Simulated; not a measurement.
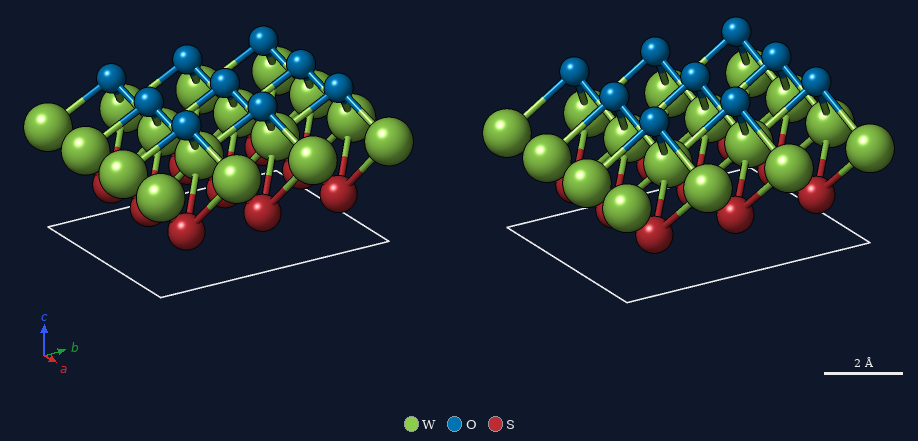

Two geometries of a slab of composition WSO (coarse preliminary run), drawn at one scale. One is the start of a relaxation, the other its converged end. A ball-and-stick model of the 3 × 3 repeat of the cell, outlined in the plane, without the vacuum, seen slightly off an axis.

All numbers below come from DFT PBE+D3(BJ), scalar-relativistic, plane waves, PAW. (plane-wave cutoff 420 eV; k-point mesh 9 × 9 × 1; occupations gaussian; smearing width 0.1 eV; no spin polarisation; cell and atoms relaxed; force threshold 0.05 eV/Å; at most 80 steps)

Which one is relaxed?

The left one is the relaxed one. Over 6 accepted moves (8 points after the start) the energy falls by 1.494 eV per cell of the calculation. The largest force component goes from 5.7 to 0.00017 eV/Å. The SCF was repeated twice at an unchanged geometry on a basis and grid sized afresh for the cell, which shifted the energy by 5.3 meV per cell of the calculation at most. The atom that moves furthest relative to the cell and the layer's centre is the O atom (0.17 Å along the normal (−c)). By element the largest moves are O 0.17 Å, W 0.16 Å, S 0.01 Å. In the plane the drawn cell goes a 9.544 → 8.966 Å (−6.1 %), b 9.544 → 8.966 Å (−6.1 %). Some distances before and after: O–W 2.367 → 2.084 Å, W–W 3.181 → 2.989 Å, S–W 2.367 → 2.379 Å. Bond angles that change, for instance: O–W–O 84.4° → 91.6°, W–O–W 84.4° → 91.6°, S–W–S 84.4° → 77.8°.

Time and hardware: the PBE+D3(BJ) cell relaxation behind this (3 atoms in its input) took 59 s (wall time) on one thread (processor not recorded). The program was a development build.
